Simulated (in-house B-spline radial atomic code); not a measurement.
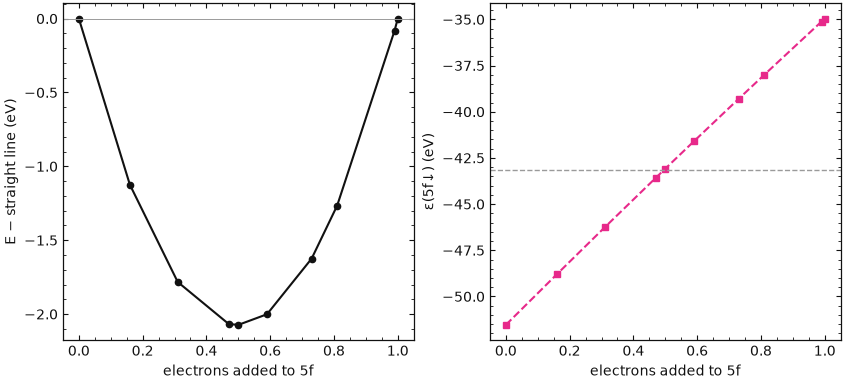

The calculation used an in-house B-spline radial code at this level: scalar-relativistic (spin-free one-electron X2C) PBEsol, spin-polarised, spherical fractional occupations, Fermi nucleus, basis-set limit. The occupation of the 5f shell is varied from Md⁴⁺ ([Rn] 5f11 (high spin)) to Md³⁺ ([Rn] 5f12 (high spin)), with spherical fractional occupations. The plot shows the total energy less the straight line between the end points, and the eigenvalue of 5f↓ (the dashed line is minus the energy to take the whole electron out).

### Is the energy convex or concave in the occupation, and by how much?

The curve is convex (below the straight line), with the largest deviation among the points computed, −2.07 eV, at 0.5. The end points differ by 43.1 eV, the energy to take the electron out. The eigenvalue, which is the slope of the energy (Janak's theorem), moves from −51.5 eV at 0 to −35.0 eV at 1; for a straight line it would stay constant, and a parabola would sag by an eighth of this change, scaled to a whole electron, 2.07 eV. Convexity is the mark of the delocalisation error, which puts fractional charges too low; for p, d and f shells the spherical spreading of the fraction adds to it.

Cost: 10 timed runs behind this took 0.24 to 0.4 s of wall time each (median 0.25 s), on one thread (processor not recorded).
